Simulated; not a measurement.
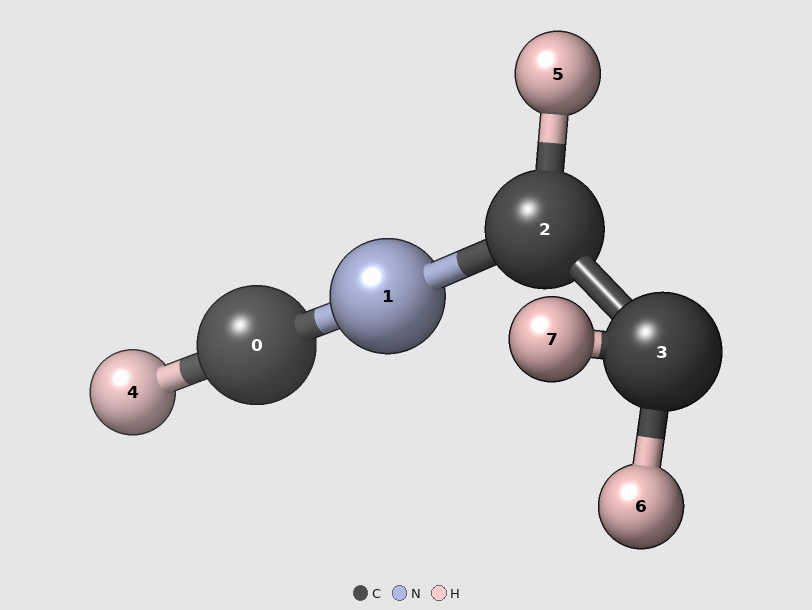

The structure as it stands in the input. Atoms are numbered from 0, in the order of the input.

Input:

```yaml
crystal:
  periodic: [false, false, false]
  atoms:
    - {symbol: C, position_ang: [0.608247, 1.483412, -1.212988]}
    - {symbol: N, position_ang: [0.107175, 0.777942, -0.474763]}
    - {symbol: C, position_ang: [-0.538946, -0.039662, 0.430549]}
    - {symbol: C, position_ang: [-0.070572, -1.254698, 0.687824]}
    - {symbol: H, position_ang: [1.087131, 2.147596, -1.913445]}
    - {symbol: H, position_ang: [-1.418399, 0.414946, 0.870709]}
    - {symbol: H, position_ang: [0.818111, -1.649883, 0.210680]}
    - {symbol: H, position_ang: [-0.301226, -0.975144, -0.007587]}
basis:
  gaussian: {orbitals: def2-SVP}
total_charge: 1
hamiltonian: {xc: pbe, dispersion: d4}
relax: {f_tol: 0.03, max_steps: 250}
```

Command:

```sh
dft run in.yaml --threads 2 --pin off --events-out ev --progress --plain --max-ram 4352MiB
```

What the program printed (its end):

```
mean field -4645.40281059 eV, -170.7154045220 hartree, gradient 1.1e-5 eV, S^2 0.000000; 1 other end points of the search recorded, 0 dependent functions left out
the calculation of the forces begins
reference -4645.40284029 eV, -170.7154056135 hartree; 14, 14 occupied and 62, 62 virtual orbitals, 878 factors
Total energy: -4645.48780160 eV, -170.7185278840 hartree
Atom 0 at     0.791408     1.693212    -1.659658 Å, force     0.000772     0.000022    -0.000548 eV/Å
Atom 1 at     0.414947     0.895946    -0.915902 Å, force    -0.000540     0.000626    -0.000015 eV/Å
Atom 2 at    -0.937171    -0.648066     1.116413 Å, force    -0.000730     0.000129     0.000604 eV/Å
Atom 3 at    -0.098203    -1.441072     0.707227 Å, force     0.000499    -0.000172    -0.000446 eV/Å
Atom 4 at     1.149933     2.452480    -2.367902 Å, force     0.000454    -0.000739    -0.000251 eV/Å
Atom 5 at    -1.697179     0.024261     1.509517 Å, force     0.000078    -0.000975     0.000311 eV/Å
Atom 6 at     0.631190    -2.176689     0.374001 Å, force     0.000036     0.000900    -0.000550 eV/Å
Atom 7 at     0.036596     0.104438    -0.172716 Å, force    -0.000568     0.000209     0.000893 eV/Å
Dipole moment:     0.306804     0.643803    -0.603540 e Å
```

Cost: the run behind this (8 atoms in its input) took 20 s of wall time on 2 threads of Arm Neoverse V2. The host was shared, so the time is rough. The program was a development build.
